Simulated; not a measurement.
# Geometry relaxation, with input and output: CH$_{4}$ClGaO (part 1 of 2)

CH$_{4}$ClGaO, computed with RKS PBE/def2-SVP.

The input holds or restrains some coordinates. It belongs to a series of runs on one base structure; here: pulled along the bonds that form and break, towards end B.

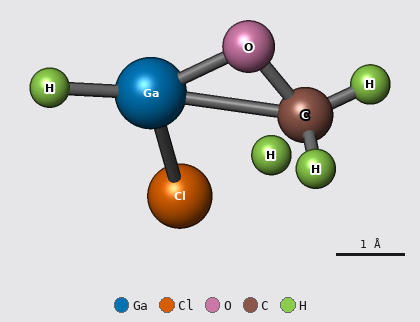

Figure 1. The structure as given in the input (ball-and-stick view, seen at a tilt). Sticks mark near contacts. Bond lengths as drawn: Cl–Ga 2.61 Å, C–Ga 2.32 Å, C–H 1.09 to 1.10 Å, C–O 1.43 Å, Ga–H 1.57 Å and Ga–O 1.70 Å.

Input
```yaml
crystal:
  periodic: [false, false, false]
  atoms:
    - { symbol: Ga, position_ang: [-0.8941, -0.7886, 0.6134] }
    - { symbol: Cl, position_ang: [1.618, -1.3859, 0.9995] }
    - { symbol: O, position_ang: [-1.0777, 0.2451, -0.7285] }
    - { symbol: C, position_ang: [0.2466, 0.7681, -0.6656] }
    - { symbol: H, position_ang: [1.1774, -0.1138, -0.1406] }
    - { symbol: H, position_ang: [-1.8863, -1.4347, 1.6419] }
    - { symbol: H, position_ang: [0.2683, 1.6715, -0.0412] }
    - { symbol: H, position_ang: [0.5477, 1.0384, -1.6789] }
basis:
  gaussian: { orbitals: def2-SVP }
hamiltonian:
  xc: pbe
relax:
  f_tol: 0.15
  max_steps: 25
  restrain:
    - { distance: [4, 1], at: 1.33, k: 30.0 }
    - { distance: [0, 3], at: 1.98, k: 30.0 }
    - { distance: [0, 1], at: 3.54, k: 30.0 }
    - { distance: [4, 3], at: 2.37, k: 30.0 }
```

Run on 2 threads of Arm Neoverse V1, 24 GiB of memory available, shared host.

Launch command:
```bash
dft run input.yaml --threads 2 --pin off --max-ram 3072MiB --backend cpu --events-out ev --progress --plain --runs-dir out
```

What the program printed
```
The last accepted step is kept in [file] (removed where the run ends without a failure and the disk answers)
Engine: dft, aarch64-unknown-linux-gnu
Functional definition: PBE
  parameter kappa = 0.804
  parameter beta = 0.06672455060314922
  exchange = pbe_x(kappa = kappa, mu = beta*pi^2/3)
  correlation = pbe_c(beta = beta)
1083 factors; their error is unknown
mean field evaluation 1: about -68010.6935 eV, gradient 6.5e1 eV
mean field evaluation 2: about -67892.5785 eV, gradient 2.1e2 eV
mean field evaluation 4: about -68018.4221 eV, gradient 2.2e1 eV
mean field evaluation 8: about -68019.3217 eV, gradient 1.6e-1 eV
mean field evaluation 16: about -68019.2668 eV, gradient 1.7e-4 eV
mean field -68019.26679737 eV, -2499.6619496885 hartree, gradient 6.8e-5 eV, S^2 0.000000; 0 other end points of the search recorded, 0 dependent functions left out
the calculation of the forces begins
reference -68019.26683400 eV, -2499.6619510345 hartree; 33, 33 occupied and 65, 65 virtual orbitals, 1083 factors
relax step   1: F+E_penalty+E_count = -68019.26679737 eV  Δ(F+E_penalty+E_count) = +0.000e0 eV  max|allowed force component| = 2.886e0 eV/Å  E_restraint = 32.00006531 eV  max|allowed force component, restraints' pulls added| = 2.549e1 eV/Å  Δτ_max = 0.0000 Å  (27 SCF iters, accepted)
  distance H 4 - Cl 1 = 1.7641 Å
  distance Ga 0 - C 3 = 2.3152 Å
  distance Ga 0 - Cl 1 = 2.6108 Å
  distance H 4 - C 3 = 1.3856 Å
these checks for a lower state are left out or cut short: starts, cluster_reference, orbital_swaps, neighbouring_geometries, increment
1083 factors; their error is unknown
mean field -68017.73727349 eV, -2499.6057407225 hartree, gradient 2.7e-5 eV, S^2 0.000000; 0 other end points of the search recorded, 0 dependent functions left out
[... from here on the field's lines of each further geometry are left out, up to the last ...]
relax step   2: F+E_penalty+E_count = -68017.73727349 eV  Δ(F+E_penalty+E_count) = +1.530e0 eV  max|allowed force component| = 4.248e0 eV/Å  E_restraint = 16.47384094 eV  max|allowed force component, restraints' pulls added| = 1.747e1 eV/Å  Δτ_max = 0.1948 Å  (37 SCF iters, accepted)
relax step   3: F+E_penalty+E_count = -68016.85265404 eV  Δ(F+E_penalty+E_count) = +8.846e-1 eV  max|allowed force component| = 4.796e0 eV/Å  E_restraint = 6.61258661 eV  max|allowed force component, restraints' pulls added| = 1.040e1 eV/Å  Δτ_max = 0.1949 Å  (38 SCF iters, accepted)
relax step   4: F+E_penalty+E_count = -68017.03838301 eV  Δ(F+E_penalty+E_count) = -1.857e-1 eV  max|allowed force component| = 4.465e0 eV/Å  E_restraint = 1.37720226 eV  max|allowed force component, restraints' pulls added| = 5.096e0 eV/Å  Δτ_max = 0.1949 Å  (36 SCF iters, accepted)
relax step   5: F+E_penalty+E_count = -68017.93215038 eV  Δ(F+E_penalty+E_count) = -8.938e-1 eV  max|allowed force component| = 1.874e0 eV/Å  E_restraint = 0.09165678 eV  max|allowed force component, restraints' pulls added| = 1.874e0 eV/Å  Δτ_max = 0.1968 Å  (35 SCF iters, accepted)
relax step   6: F+E_penalty+E_count = -68018.41090986 eV  Δ(F+E_penalty+E_count) = -4.788e-1 eV  max|allowed force component| = 9.614e-1 eV/Å  E_restraint = 0.00709799 eV  max|allowed force component, restraints' pulls added| = 9.614e-1 eV/Å  Δτ_max = 0.1952 Å  (34 SCF iters, accepted)
relax step   7: F+E_penalty+E_count = -68018.51128437 eV  Δ(F+E_penalty+E_count) = -1.004e-1 eV  max|allowed force component| = 8.524e-1 eV/Å  E_restraint = 0.01750846 eV  max|allowed force component, restraints' pulls added| = 1.237e0 eV/Å  Δτ_max = 0.1935 Å  (36 SCF iters, accepted)
relax step   8: F+E_penalty+E_count = -68018.56451672 eV  Δ(F+E_penalty+E_count) = -5.323e-2 eV  max|allowed force component| = 4.682e-1 eV/Å  E_restraint = 0.00433294 eV  max|allowed force component, restraints' pulls added| = 4.682e-1 eV/Å  Δτ_max = 0.0870 Å  (30 SCF iters, accepted)
relax step   9: F+E_penalty+E_count = -68018.58158160 eV  Δ(F+E_penalty+E_count) = -1.706e-2 eV  max|allowed force component| = 3.615e-1 eV/Å  E_restraint = 0.00269576 eV  max|allowed force component, restraints' pulls added| = 2.637e-1 eV/Å  Δτ_max = 0.1120 Å  (30 SCF iters, accepted)
relax step  10: F+E_penalty+E_count = -68018.59488831 eV  Δ(F+E_penalty+E_count) = -1.331e-2 eV  max|allowed force component| = 5.332e-1 eV/Å  E_restraint = 0.00383113 eV  max|allowed force component, restraints' pulls added| = 4.091e-1 eV/Å  Δτ_max = 0.1240 Å  (30 SCF iters, accepted)
relax step  11: F+E_penalty+E_count = -68018.60476748 eV  Δ(F+E_penalty+E_count) = -9.879e-3 eV  max|allowed force component| = 4.081e-1 eV/Å  E_restraint = 0.00318015 eV  max|allowed force component, restraints' pulls added| = 4.081e-1 eV/Å  Δτ_max = 0.0702 Å  (31 SCF iters, accepted)
relax step  12: F+E_penalty+E_count = -68018.58532477 eV  Δ(F+E_penalty+E_count) = +1.944e-2 eV  max|allowed force component| = 7.296e-1 eV/Å  E_restraint = 0.03244746 eV  max|allowed force component, restraints' pulls added| = 2.097e0 eV/Å  Δτ_max = 0.1950 Å  (35 SCF iters, rejected (line search))
relax step  13: F+E_penalty+E_count = -68018.61383348 eV  Δ(F+E_penalty+E_count) = -9.066e-3 eV  max|allowed force component| = 2.973e-1 eV/Å  E_restraint = 0.00026140 eV  max|allowed force component, restraints' pulls added| = 2.081e-1 eV/Å  Δτ_max = 0.0971 Å  (31 SCF iters, accepted)
relax step  14: F+E_penalty+E_count = -68018.61512279 eV  Δ(F+E_penalty+E_count) = -1.289e-3 eV  max|allowed force component| = 2.397e-1 eV/Å  E_restraint = 0.00068640 eV  max|allowed force component, restraints' pulls added| = 1.936e-1 eV/Å  Δτ_max = 0.0858 Å  (31 SCF iters, accepted)
relax step  15: F+E_penalty+E_count = -68018.61575213 eV  Δ(F+E_penalty+E_count) = -6.293e-4 eV  max|allowed force component| = 1.878e-1 eV/Å  E_restraint = 0.00099698 eV  max|allowed force component, restraints' pulls added| = 1.968e-1 eV/Å  Δτ_max = 0.0642 Å  (31 SCF iters, accepted)
relax step  16: F+E_penalty+E_count = -68018.61389510 eV  Δ(F+E_penalty+E_count) = +1.857e-3 eV  max|allowed force component| = 2.766e-1 eV/Å  E_restraint = 0.00047321 eV  max|allowed force component, restraints' pulls added| = 2.167e-1 eV/Å  Δτ_max = 0.0359 Å  (29 SCF iters, rejected (line search))
the calculation of the forces begins
reference -68018.61747936 eV, -2499.6380876918 hartree; 33, 33 occupied and 65, 65 virtual orbitals, 1083 factors
relax step  17: F+E_penalty+E_count = -68018.61744271 eV  Δ(F+E_penalty+E_count) = -1.691e-3 eV  max|allowed force component| = 1.609e-1 eV/Å  E_restraint = 0.00041719 eV  max|allowed force component, restraints' pulls added| = 7.093e-2 eV/Å  Δτ_max = 0.0175 Å  (30 SCF iters, accepted)
```

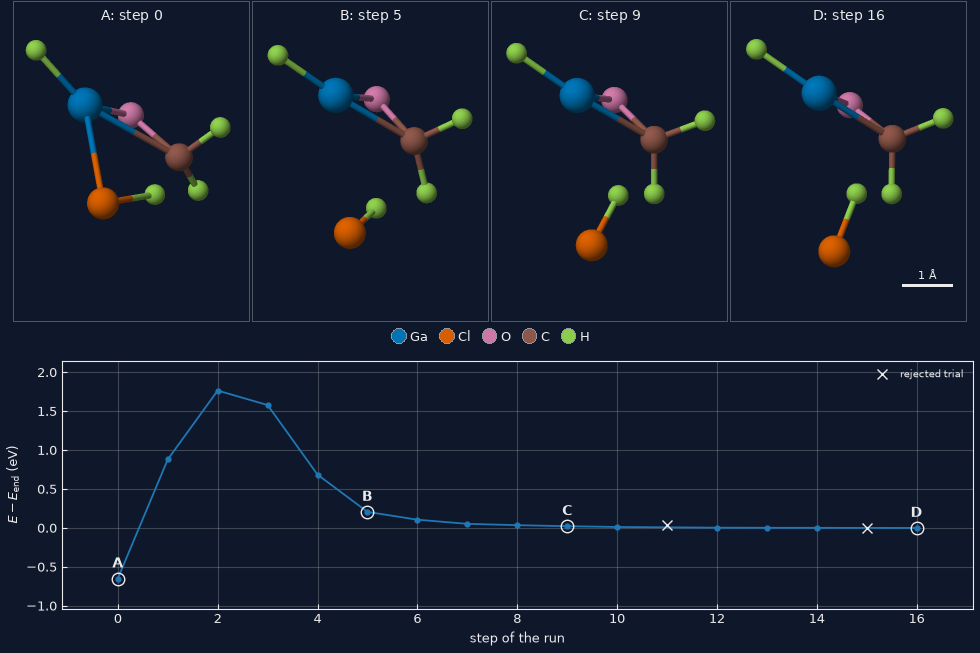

Figure 2. Frames of the restrained relaxation (ball-and-stick view, seen at a tilt) above the curves, on which the letters mark them (the first geometry is step 0 here and step 1 in the log).

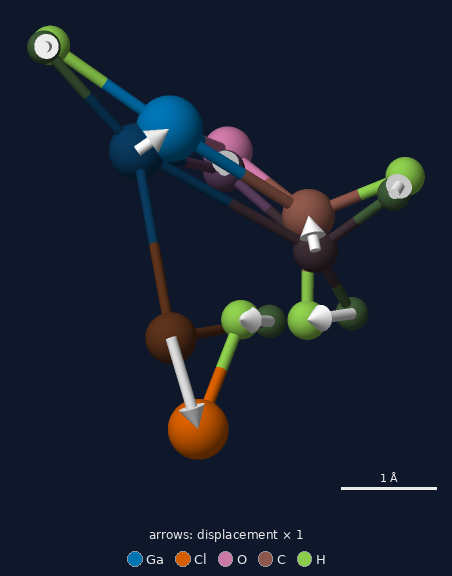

Figure 3. Start (faint) and end (solid) with the displacements as white arrows, at true length (ball-and-stick view, seen at a tilt). The two geometries are laid on each other by the best rigid fit. The energy rises by 0.649 eV in 16 geometry steps. The largest force component goes from 2.9 to 0.16 eV/Å. The line search rejected the trial steps at points 11, 15 (counted from 0) and went back. The largest move after the best rigid fit is that of Cl2, 1.02 Å. Largest moves by element: Cl 1.02 Å, H 0.85 Å, O 0.43 Å, Ga 0.42 Å, C 0.40 Å. Distances before and after: Ga1–Cl2 2.611 → 3.538 Å, Cl2–H5 1.764 → 1.331 Å, Ga1–C4 2.315 → 1.978 Å, Ga1–O3 1.704 → 1.911 Å. New bonds form: Cl2–H5 (1.76 → 1.33 Å). Among the angles that change: Ga1–C4–H8 144.6° → 117.9°, Ga1–O3–C4 95.0° → 71.7°, Ga1–C4–O3 47.1° → 66.5°. (Atoms are counted from 1 in the order of the input.)

```
  distance H 4 - Cl 1 = 1.3312 Å
  distance Ga 0 - C 3 = 1.9780 Å
  distance Ga 0 - Cl 1 = 3.5383 Å
  distance H 4 - C 3 = 2.3744 Å
1083 factors; their error is unknown
mean field -68018.61744271 eV, -2499.6380863448 hartree, gradient 1.6e-5 eV, S^2 0.000000; 1 other end points of the search recorded, 0 dependent functions left out
the calculation of the forces begins
reference -68018.61747936 eV, -2499.6380876918 hartree; 33, 33 occupied and 65, 65 virtual orbitals, 1083 factors
Total energy: -68018.61747936 eV, -2499.6380876918 hartree
Atom 0 at    -0.965984    -0.402099     0.708913 Å, force     0.047978     0.000363    -0.013762 eV/Å
Atom 1 at     2.417006    -1.390338     0.395299 Å, force    -0.069078     0.036914     0.024168 eV/Å
Atom 2 at    -1.395605     0.404856    -0.969590 Å, force     0.010954     0.007896     0.008930 eV/Å
Atom 3 at    -0.134641     0.843852    -0.582989 Å, force    -0.160861     0.023812    -0.060332 eV/Å
Atom 4 at     1.427746    -0.517949     0.575573 Å, force     0.130377    -0.115637     0.044213 eV/Å
Atom 5 at    -2.059320    -1.326004     1.311468 Å, force     0.029118     0.030295    -0.025456 eV/Å
Atom 6 at    -0.029465     1.907720    -0.270081 Å, force     0.005404     0.008733     0.006339 eV/Å
Atom 7 at     0.740162     0.480061    -1.168593 Å, force     0.006108     0.007624     0.015900 eV/Å
Dipole moment:    -0.128692     0.141998     0.345269 e Å
```

Trajectory as extended XYZ (Å, eV, eV/Å), 17 frames, from step=1 to step=17
```
8
Properties=species:S:1:pos:R:3:forces:R:3 step=1 energy=-68019.26680
Ga   -0.8941   -0.7886    0.6134    0.9544  -2.7575   2.6073
Cl    1.6180   -1.3859    0.9995   -1.5021  -0.7892   0.6917
O    -1.0777    0.2451   -0.7285   -0.5976   0.5548  -1.1199
C     0.2466    0.7681   -0.6656    2.8862  -0.4419   0.0038
H     1.1774   -0.1138   -0.1406   -2.3474   2.7025  -1.8136
H    -1.8863   -1.4347    1.6419    0.1887   0.0222  -0.0149
H     0.2683    1.6715   -0.0412    0.0623   0.5038   0.2007
H     0.5477    1.0384   -1.6789    0.3556   0.2053  -0.5550
```

Cost: the PBE/def2-SVP relaxation behind this (8 atoms in its input) needed 36 s of wall time on 2 threads of Arm Neoverse V1. The machine was shared, and the program was a development build.
